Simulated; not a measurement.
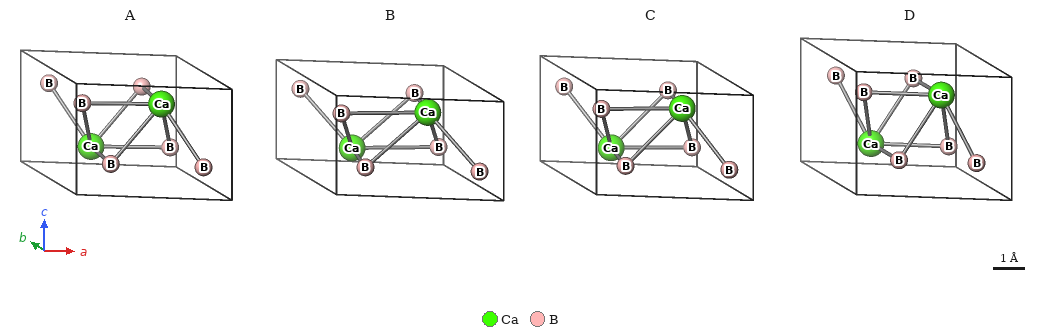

4 geometries from one relaxation of a crystal of CaB₃ (built on the Ni3Sn (D0_19)_194 type) (coarse preliminary run), in shuffled order. The picture is a ball-and-stick view of the cell of the calculation, seen slightly off an axis.

Case: Ni3Sn (D0_19) type (P6_3/mmc, No. 194).

All numbers below come from DFT PBE, scalar-relativistic, plane waves, PAW. Settings: plane-wave cutoff 420 eV; k-point mesh 6 × 6 × 4; occupations gaussian; smearing width 0.1 eV; no spin polarisation; cell and atoms relaxed; force threshold 0.04 eV/Å; at most 70 steps.

**Order the frames from highest to lowest energy.**

D, A, C, B. They are steps 0, 2, 3, 8, at +1268 meV per atom, +567 meV per atom, +100 meV per atom relative to the last. The largest moves relative to the cell, 0.59 Å, are those of B atoms. Ca stays in place. Cell: a = b 5.180 → 5.574 Å (+7.6 %), c 4.158 → 3.350 Å (−19.4 %). Volume −6.7 %. Among the contacts that change: B–B 2.595 → 1.768 Å, Ca–Ca 4.158 → 3.350 Å, B–B 2.563 → 1.962 Å, B–Ca 2.590 → 2.848 Å. Among the angles between lasting bonds that change: Ca–B–Ca 108.7° → 74.6°, Ca–B–Ca 179.9° → 156.2°, Ca–B–Ca 90.0° → 80.5°. The space group stays P6_3/mmc (No. 194). Over 6 accepted moves (8 points after the start) the energy falls by 1268 meV per atom. Largest force component: 1.5 eV/Å at the start, 0.0035 eV/Å at the end. The pressure goes from −6.97 to 0.19 GPa. The line search rejected the trial step at point 5 of the run, counted from 0. The SCF was repeated once at an unchanged geometry on a basis and grid sized afresh for the cell, which shifted the energy by 2.0 meV per atom at most. The run took 18 s on 1 thread of Intel(R) Xeon(R) 6975P-C (Granite Rapids) (shared host), peak memory 0.41 GiB.

Limits of the set-up: the k-point mesh may be coarse for a cell with partly filled bands.
